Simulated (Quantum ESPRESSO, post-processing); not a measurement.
# AlP/GaP(110) interfaces, stepped through the in-plane cubic lattice constant, part 8 of 10

What law, if any, do the results for AlP/GaP(110) interfaces follow against the in-plane cubic lattice constant?

Quantum ESPRESSO 7.5; plane-wave DFT, PBE, GBRV ultrasoft pseudopotentials.

So far. Step 17 (Relaxing cell and ions, 5.533 Å):  The last row is no step: it is a fresh SCF in the final cell with a new plane-wave basis, +0 meV from the row before.

The structure was built from a prototype and need not be the compound's stable phase.

**19. Relaxing cell and ions, 5.533 Å**

System of this step: GaP, held at a = 5.533 Å in the (110) plane. It takes space group Imm2 (No. 44, orthorhombic). The conventional cell has a = 3.894 Å, b = 3.912 Å, c = 5.533 Å, α = 90.00°, β = 90.00°, γ = 90.00°. Nearest to Ga lie 4 P at 2.39 to 2.40 Å. P has 4 Ga at 2.39 to 2.40 Å nearest. Farther neighbours are not listed.

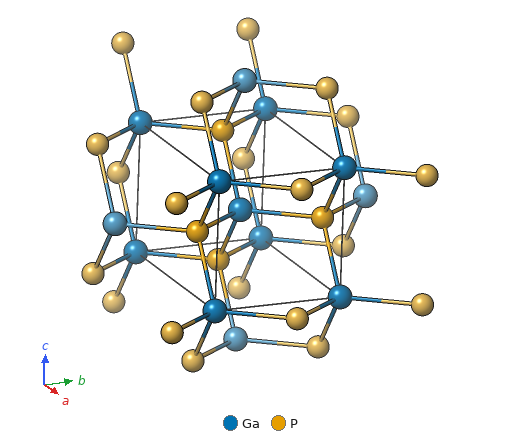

The cell of this step (gallium blue, phosphorus orange). Some periodic images of atoms are drawn too.

m6.relax.in reads:

```
&control
  prefix = 'm6.relax'
  outdir = './out'
  pseudo_dir = './pseudo'
  nstep = 70
  forc_conv_thr = 0.0004
  calculation = 'vc-relax'
/
&system
  ibrav = 0
  nat = 4
  ntyp = 2
  ecutwfc = 48
  ecutrho = 240
  occupations = 'smearing'
  smearing = 'fd'
  degauss = 0.002
/
&electrons
  conv_thr = 1e-09
  mixing_beta = 0.4
  electron_maxstep = 120
/
&ions
/
&cell
  cell_dofree = 'z'
  press_conv_thr = 0.4
/
ATOMIC_SPECIES
  Ga  69.7230  ga_pbe_v1.4.uspp.F.UPF
  P   30.9738  p_pbe_v1.5.uspp.F.UPF
CELL_PARAMETERS angstrom
  5.53300000000000 0.00000000000000 0.00000000000000
  0.00000000000000 3.91242182030517 0.00000000000000
  0.00000000000000 0.00000000000000 3.89403343774973
ATOMIC_POSITIONS crystal
  Ga  0.000000000000 0.000000000000 0.000000000000
  P   0.250000000000 0.500000000000 0.000000000000
  Ga  0.500000000000 0.500000000000 0.500000000000
  P   0.750000000000 0.000000000000 0.500000000000
K_POINTS automatic
  3 4 4 0 0 0
```

The run is started by

```bash
> OMP_NUM_THREADS=1 mpirun -n 4 pw.x -nk 2 -in m6.relax.in > m6.relax.out
```

What it wrote:

```text
[banner, memory and clock lines left out]
Program PWSCF v.7.5 starts
[...]
Message from routine setup:
[...]
number of electrons       =        48.00
     number of Kohn-Sham states=           29
     kinetic-energy cutoff     =      48.0000  Ry
     charge density cutoff     =     240.0000  Ry
[...]
number of k points=    18  Fermi-Dirac smearing, width (Ry)=  0.0020
[...]
Dense  grid:    35779 G-vectors     FFT dimensions: (  54,  40,  40)
[...]
Starting wfcs are   32 randomized atomic wfcs
[...]
estimated scf accuracy    <      14.00233373 Ry
[...]
estimated scf accuracy    <       1.78239825 Ry
[...]
estimated scf accuracy    <       0.19330592 Ry
[...]
estimated scf accuracy    <       0.00398015 Ry
[...]
estimated scf accuracy    <       0.00095867 Ry
[...]
estimated scf accuracy    <       0.00033314 Ry
[...]
estimated scf accuracy    <       0.00002034 Ry
[...]
estimated scf accuracy    <       0.00000375 Ry
[...]
estimated scf accuracy    <       0.00000003 Ry
[...]
estimated scf accuracy    <       0.00000005 Ry
[...]
estimated scf accuracy    <       0.00000001 Ry
[...]
the Fermi energy is     7.9394 ev
!    total energy              =    -861.84043905 Ry
     estimated scf accuracy    <          4.8E-11 Ry
     smearing contrib. (-TS)   =      -0.00000000 Ry
     internal energy E=F+TS    =    -861.84043905 Ry
[...]
one-electron contribution =    -801.39523995 Ry
     hartree contribution      =     416.73041702 Ry
     xc contribution           =    -108.93410884 Ry
     ewald contribution        =    -368.24150728 Ry
     convergence has been achieved in  12 iterations
[...]
Total force =     0.002320     Total SCF correction =     0.000006
[...]
estimated scf accuracy    <       0.00000009 Ry
[...]
estimated scf accuracy    <       0.00000002 Ry
[...]
estimated scf accuracy    <          1.5E-09 Ry
[...]
the Fermi energy is     7.9440 ev
!    total energy              =    -861.84044485 Ry
     estimated scf accuracy    <          2.1E-10 Ry
     smearing contrib. (-TS)   =      -0.00000000 Ry
     internal energy E=F+TS    =    -861.84044485 Ry
[...]
one-electron contribution =    -801.34289772 Ry
     hartree contribution      =     416.70950281 Ry
     xc contribution           =    -108.93463107 Ry
     ewald contribution        =    -368.27241887 Ry
     convergence has been achieved in   4 iterations
[...]
Total force =     0.001526     Total SCF correction =     0.000111
[...]
estimated scf accuracy    <       0.00000008 Ry
[...]
estimated scf accuracy    <       0.00000002 Ry
[...]
estimated scf accuracy    <          1.5E-09 Ry
[...]
estimated scf accuracy    <          2.7E-10 Ry
[...]
the Fermi energy is     7.9490 ev
!    total energy              =    -861.84044869 Ry
     estimated scf accuracy    <          9.3E-12 Ry
     smearing contrib. (-TS)   =      -0.00000000 Ry
     internal energy E=F+TS    =    -861.84044869 Ry
[...]
one-electron contribution =    -801.28520627 Ry
     hartree contribution      =     416.68630876 Ry
     xc contribution           =    -108.93518937 Ry
     ewald contribution        =    -368.30636181 Ry
     convergence has been achieved in   5 iterations
[...]
Total force =     0.000955     Total SCF correction =     0.000011
[...]
estimated scf accuracy    <       0.00000013 Ry
[...]
estimated scf accuracy    <       0.00000003 Ry
[...]
estimated scf accuracy    <          2.4E-09 Ry
[...]
estimated scf accuracy    <          4.3E-10 Ry
[...]
estimated scf accuracy    <          1.6E-11 Ry
[...]
the Fermi energy is     7.9566 ev
!    total energy              =    -861.84045150 Ry
     estimated scf accuracy    <          1.4E-12 Ry
     smearing contrib. (-TS)   =      -0.00000000 Ry
     internal energy E=F+TS    =    -861.84045150 Ry
[...]
one-electron contribution =    -801.19881511 Ry
     hartree contribution      =     416.65160786 Ry
     xc contribution           =    -108.93602724 Ry
     ewald contribution        =    -368.35721701 Ry
     convergence has been achieved in   6 iterations
[...]
Total force =     0.000234     Total SCF correction =     0.000001
[...]
estimated scf accuracy    <       0.00000007 Ry
[...]
estimated scf accuracy    <       0.00000001 Ry
[...]
estimated scf accuracy    <          1.3E-09 Ry
[...]
estimated scf accuracy    <          2.2E-10 Ry
[...]
estimated scf accuracy    <          1.1E-11 Ry
[...]
the Fermi energy is     7.9632 ev
!    total energy              =    -861.84045217 Ry
     estimated scf accuracy    <          4.6E-13 Ry
     smearing contrib. (-TS)   =      -0.00000000 Ry
     internal energy E=F+TS    =    -861.84045217 Ry
[...]
one-electron contribution =    -801.12294201 Ry
     hartree contribution      =     416.62117418 Ry
     xc contribution           =    -108.93677376 Ry
     ewald contribution        =    -368.40191057 Ry
     convergence has been achieved in   6 iterations
[...]
Total force =     0.000156     Total SCF correction =     0.000002
[...]
number of electrons       =        48.00
     number of Kohn-Sham states=           29
     kinetic-energy cutoff     =      48.0000  Ry
     charge density cutoff     =     240.0000  Ry
[...]
number of k points=    18  Fermi-Dirac smearing, width (Ry)=  0.0020
[...]
Dense  grid:    35715 G-vectors     FFT dimensions: (  54,  40,  40)
[...]
Starting wfcs are   32 randomized atomic wfcs
[...]
estimated scf accuracy    <      15.22961706 Ry
[...]
estimated scf accuracy    <       2.20571667 Ry
[...]
estimated scf accuracy    <       0.25209832 Ry
[...]
estimated scf accuracy    <       0.00358414 Ry
[...]
estimated scf accuracy    <       0.00065691 Ry
[...]
estimated scf accuracy    <       0.00054624 Ry
[...]
estimated scf accuracy    <       0.00000307 Ry
[...]
estimated scf accuracy    <       0.00000405 Ry
[...]
estimated scf accuracy    <       0.00000009 Ry
[...]
estimated scf accuracy    <          2.4E-09 Ry
[...]
estimated scf accuracy    <          3.1E-09 Ry
[...]
estimated scf accuracy    <          1.3E-10 Ry
[...]
estimated scf accuracy    <          1.6E-11 Ry
[...]
the Fermi energy is     7.9616 ev
!    total energy              =    -861.84043537 Ry
     estimated scf accuracy    <          2.0E-13 Ry
     smearing contrib. (-TS)   =      -0.00000000 Ry
     internal energy E=F+TS    =    -861.84043537 Ry
[...]
one-electron contribution =    -801.12294520 Ry
     hartree contribution      =     416.62119702 Ry
     xc contribution           =    -108.93677661 Ry
     ewald contribution        =    -368.40191057 Ry
     convergence has been achieved in  14 iterations
[...]
Total force =     0.000157     Total SCF correction =     0.000000
[...]
```

Wall time 46 s (4 MPI ranks of Arm Neoverse V2, shared host); peak memory 0.36 GiB; 3.1 min of CPU time.

Relaxation path:

| step | energy less that of the first step (eV) | largest force (eV/Å) | volume (Å³) |
| --- | --- | --- | --- |
| 1 | 0.0000 | 0.0298 | 84.30 |
| 2 | -0.0001 | 0.0197 | 84.27 |
| 3 | -0.0001 | 0.0123 | 84.25 |
| 4 | -0.0002 | 0.0030 | 84.22 |
| 5 | -0.0002 | 0.0020 | 84.19 |
| 6 | 0.0001 | 0.0020 | 84.19 |

| cell as run | before | after | change |
| --- | --- | --- | --- |
| a (Å) | 5.533 | 5.533 | +0.0 % |
| b (Å) | 3.912 | 3.912 | -0.0 % |
| c (Å) | 3.894 | 3.889 | -0.1 % |
| volume (Å³/atom) | 21.07 | 21.05 | -0.1 % |

The relaxed structure:

```xyz
4
Lattice="5.5330 0.0000 0.0000 0.0000 3.9124 0.0000 0.0000 0.0000 3.8890" Properties=species:S:1:pos:R:3 pbc="T T T"
Ga    0.0022    0.0000    0.0000
P     1.3810    1.9562    0.0000
Ga    2.7687    1.9562    1.9445
P     4.1475    0.0000    1.9445
```

 The last row is no step: it is a fresh SCF in the final cell with a new plane-wave basis, +0 meV from the row before.

Numbers from this step:

```
free energy  : -11725.9365 eV
Fermi energy : 7.962 eV
```

**20. SCF with pw.x, 5.533 Å**

m6.bulk.in reads:

```
&control
  prefix = 'm6.bulk'
  outdir = './out'
  pseudo_dir = './pseudo'
  calculation = 'scf'
  tprnfor = .true.
/
&system
  ibrav = 0
  nat = 4
  ntyp = 2
  ecutwfc = 40
  ecutrho = 200
  occupations = 'smearing'
  smearing = 'fd'
  degauss = 0.002
  nbnd = 28
/
&electrons
  conv_thr = 1e-09
  mixing_beta = 0.4
  electron_maxstep = 120
/
ATOMIC_SPECIES
  Ga  69.7230  ga_pbe_v1.4.uspp.F.UPF
  P   30.9738  p_pbe_v1.5.uspp.F.UPF
CELL_PARAMETERS angstrom
  5.53300000000000 0.00000000000000 0.00000000000000
  0.00000000000000 3.91242182000000 0.00000000000000
  0.00000000000000 0.00000000000000 3.88897786600000
ATOMIC_POSITIONS crystal
  Ga  0.000401913700 0.000000000000 0.000000000000
  P   0.249598250300 0.500000000000 0.000000000000
  Ga  0.500401573000 0.500000000000 0.500000000000
  P   0.749598262900 0.000000000000 0.500000000000
K_POINTS automatic
  6 8 8 0 0 0
```

The run is started by

```bash
> OMP_NUM_THREADS=1 mpirun -n 4 pw.x -nk 4 -in m6.bulk.in > m6.bulk.out
```

What it wrote:

```text
[banner, memory and clock lines left out]
Program PWSCF v.7.5 starts
[...]
Message from routine setup:
[...]
number of electrons       =        48.00
     number of Kohn-Sham states=           28
     kinetic-energy cutoff     =      40.0000  Ry
     charge density cutoff     =     200.0000  Ry
[...]
number of k points=   100  Fermi-Dirac smearing, width (Ry)=  0.0020
[...]
Dense  grid:    27147 G-vectors     FFT dimensions: (  48,  36,  36)
[...]
Starting wfcs are   32 randomized atomic wfcs
[...]
estimated scf accuracy    <      13.90015976 Ry
[...]
estimated scf accuracy    <       1.75146535 Ry
[...]
estimated scf accuracy    <       0.19148555 Ry
[...]
estimated scf accuracy    <       0.00834835 Ry
[...]
estimated scf accuracy    <       0.00022761 Ry
[...]
estimated scf accuracy    <       0.00017900 Ry
[...]
estimated scf accuracy    <       0.00003455 Ry
[...]
estimated scf accuracy    <       0.00000310 Ry
[...]
estimated scf accuracy    <       0.00000019 Ry
[...]
estimated scf accuracy    <       0.00000001 Ry
[...]
the Fermi energy is     8.0038 ev
!    total energy              =    -861.84237907 Ry
     estimated scf accuracy    <          9.4E-10 Ry
     smearing contrib. (-TS)   =      -0.00000000 Ry
     internal energy E=F+TS    =    -861.84237907 Ry
[...]
one-electron contribution =    -801.12881601 Ry
     hartree contribution      =     416.62056797 Ry
     xc contribution           =    -108.93222044 Ry
     ewald contribution        =    -368.40191058 Ry
     convergence has been achieved in  11 iterations
[...]
Total force =     0.000182     Total SCF correction =     0.000020
[...]
```

Elapsed: 29 s, on 4 MPI ranks; peak memory 0.41 GiB.

This step gave:

| Quantity | Value |
| --- | --- |
| free energy | -11725.9629 eV |
| Fermi energy | 8.004 eV |
| valence top, on the run's zero | 7.243 eV |
| conduction bottom, on the run's zero | 8.719 eV |
| gap by band count | 1.476 eV |

**21. Self-consistent run, 5.533 Å**

System of this step: AlP/GaP(110) superlattice, 6 + 6 layers, a = 5.533 Å in the plane. The cell holds 24 atoms: 6 Al, 12 P and 6 Ga. Its edges and angles: a = 5.533 Å, b = 3.912 Å, c = 23.342 Å, α = 90.0°, β = 90.0°, γ = 90.0°. The structure's axis is c.

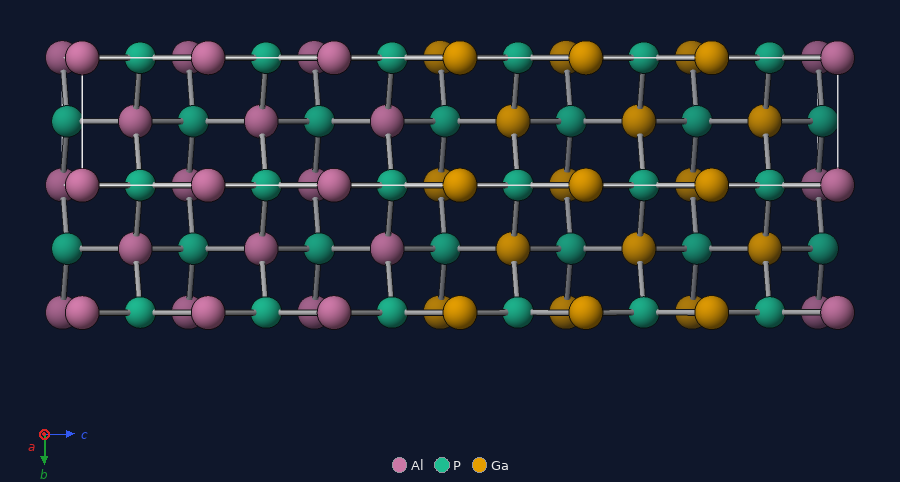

The cell of this step (aluminium pink, phosphorus teal, gallium orange). 1×2×1 cells are drawn. Some periodic images of atoms are drawn too.

m6.scf.in reads:

```
&control
  prefix = 'm6.scf'
  outdir = './out'
  pseudo_dir = './pseudo'
  calculation = 'scf'
  tprnfor = .true.
/
&system
  ibrav = 0
  nat = 24
  ntyp = 3
  ecutwfc = 40
  ecutrho = 200
  occupations = 'smearing'
  smearing = 'fd'
  degauss = 0.002
/
&electrons
  conv_thr = 1e-08
  mixing_beta = 0.4
  electron_maxstep = 160
  mixing_mode = 'TF'
  mixing_ndim = 12
/
ATOMIC_SPECIES
  Al  26.9815  al_pbe_v1.uspp.F.UPF
  P   30.9738  p_pbe_v1.5.uspp.F.UPF
  Ga  69.7230  ga_pbe_v1.4.uspp.F.UPF
CELL_PARAMETERS angstrom
  5.53300000000000 0.00000000000000 0.00000000000000
  0.00000000000000 3.91242182000000 0.00000000000000
  0.00000000000000 0.00000000000000 23.34244243200000
ATOMIC_POSITIONS crystal
  Al  0.000381049800 0.000000000000 0.000000000000
  P   0.249618941800 0.500000000000 0.000000000000
  Al  0.500381044800 0.500000000000 0.083363947225
  P   0.749618963700 0.000000000000 0.083363947225
  Al  0.000381049800 0.000000000000 0.166727894450
  P   0.249618941800 0.500000000000 0.166727894450
  Al  0.500381044800 0.500000000000 0.250091841675
  P   0.749618963700 0.000000000000 0.250091841675
  Al  0.000381049800 0.000000000000 0.333455788899
  P   0.249618941800 0.500000000000 0.333455788899
  Al  0.500381044800 0.500000000000 0.416819736124
  P   0.749618963700 0.000000000000 0.416819736124
  Ga  0.000401913700 0.000000000000 0.500183683349
  P   0.249598250300 0.500000000000 0.500183683349
  Ga  0.500401573000 0.500000000000 0.583486402791
  P   0.749598262900 0.000000000000 0.583486402791
  Ga  0.000401913700 0.000000000000 0.666789122233
  P   0.249598250300 0.500000000000 0.666789122233
  Ga  0.500401573000 0.500000000000 0.750091841675
  P   0.749598262900 0.000000000000 0.750091841675
  Ga  0.000401913700 0.000000000000 0.833394561116
  P   0.249598250300 0.500000000000 0.833394561116
  Ga  0.500401573000 0.500000000000 0.916697280558
  P   0.749598262900 0.000000000000 0.916697280558
K_POINTS automatic
  4 6 1 0 0 0
```

The run is started by

```bash
> OMP_NUM_THREADS=1 mpirun -n 4 pw.x -nk 2 -in m6.scf.in > m6.scf.out
```

What it wrote:

```text
[banner, memory and clock lines left out]
Program PWSCF v.7.5 starts
[...]
Message from routine setup:
[...]
number of electrons       =       192.00
     number of Kohn-Sham states=          115
     kinetic-energy cutoff     =      40.0000  Ry
     charge density cutoff     =     200.0000  Ry
[...]
number of k points=    12  Fermi-Dirac smearing, width (Ry)=  0.0020
[...]
Dense  grid:   162977 G-vectors     FFT dimensions: (  48,  36, 200)
[...]
Starting wfcs are  144 randomized atomic wfcs
[...]
negative rho (up, down):  3.643E-04 0.000E+00
[...]
estimated scf accuracy    <    1861.89860542 Ry
[...]
negative rho (up, down):  8.282E-01 0.000E+00
[...]
estimated scf accuracy    <    1193.16291265 Ry
[...]
negative rho (up, down):  3.204E-01 0.000E+00
[...]
estimated scf accuracy    <      18.15955021 Ry
[...]
negative rho (up, down):  6.674E-03 0.000E+00
[...]
estimated scf accuracy    <       7.48288903 Ry
[...]
negative rho (up, down):  6.079E-03 0.000E+00
[...]
estimated scf accuracy    <      27.57607033 Ry
[...]
negative rho (up, down):  3.079E-03 0.000E+00
[...]
estimated scf accuracy    <      14.13991996 Ry
[...]
negative rho (up, down):  2.402E-02 0.000E+00
[...]
estimated scf accuracy    <       3.81564248 Ry
[...]
negative rho (up, down):  1.276E-02 0.000E+00
[...]
estimated scf accuracy    <       1.42979827 Ry
[...]
negative rho (up, down):  3.797E-04 0.000E+00
[...]
estimated scf accuracy    <       1.15630908 Ry
[...]
estimated scf accuracy    <       0.46245964 Ry
[...]
estimated scf accuracy    <       0.28351526 Ry
[...]
negative rho (up, down):  4.051E-05 0.000E+00
[...]
estimated scf accuracy    <       0.21259695 Ry
[...]
estimated scf accuracy    <       0.05987503 Ry
[...]
estimated scf accuracy    <       0.04787743 Ry
[...]
estimated scf accuracy    <       0.01281013 Ry
[...]
estimated scf accuracy    <       0.00895933 Ry
[...]
estimated scf accuracy    <       0.00291594 Ry
[...]
estimated scf accuracy    <       0.00041865 Ry
[...]
estimated scf accuracy    <       0.00006775 Ry
[...]
estimated scf accuracy    <       0.00000658 Ry
[...]
estimated scf accuracy    <       0.00000562 Ry
[...]
estimated scf accuracy    <       0.00000270 Ry
[...]
estimated scf accuracy    <       0.00000134 Ry
[...]
estimated scf accuracy    <       0.00000131 Ry
[...]
estimated scf accuracy    <       0.00000033 Ry
[...]
estimated scf accuracy    <       0.00000036 Ry
[...]
estimated scf accuracy    <       0.00000006 Ry
[...]
estimated scf accuracy    <       0.00000002 Ry
[...]
the Fermi energy is     6.9313 ev
!    total energy              =   -2719.42884901 Ry
     estimated scf accuracy    <          8.5E-09 Ry
     smearing contrib. (-TS)   =      -0.00000000 Ry
     internal energy E=F+TS    =   -2719.42884901 Ry
[...]
one-electron contribution =   -5235.28474529 Ry
     hartree contribution      =    2683.25629290 Ry
     xc contribution           =    -388.07498683 Ry
     ewald contribution        =     220.67459021 Ry
     convergence has been achieved in  29 iterations
[...]
Total force =     0.006182     Total SCF correction =     0.000548
[...]
```

Elapsed: 7.2 min, on 4 MPI ranks; peak memory 1.5 GiB.

Numbers from this step:

| Quantity | Value |
| --- | --- |
| free energy | -36999.7144 eV |
| Fermi energy | 6.931 eV |

**22. The line-up**

Read from the output:

```
mean potential in the stack, first crystal                       : 2.108 eV
valence top over the bulk's mean potential, first crystal        : 3.630 eV
conduction bottom over the bulk's mean potential, first crystal  : 5.249 eV
slope of the running mean in the stack, first crystal            : 3.00e-5 eV/Å
period along the stack, first crystal                            : 3.892 Å
mean potential in the stack, second crystal                      : 1.948 eV
valence top over the bulk's mean potential, second crystal       : 4.265 eV
conduction bottom over the bulk's mean potential, second crystal : 5.741 eV
slope of the running mean in the stack, second crystal           : 3.85e-5 eV/Å
period along the stack, second crystal                           : 3.889 Å
```

(Continued in part 9 of 10.)

[Logs are printed without paths, hosts, clocks, repeated set-up lines and the standing remarks that a program may print on its own settings, such as how far it seeks lower states.]

[Hosts, paths, dates, database ids (printed as entryN), source tags and the programs' standing remarks are cut or masked in the printed files.]

[Maps of the electrostatic potential energy from the unnamed code leave out the sawtooth potential of an applied field or a dipole correction, so their vacuum need not be flat; planar profiles and work functions include it.]
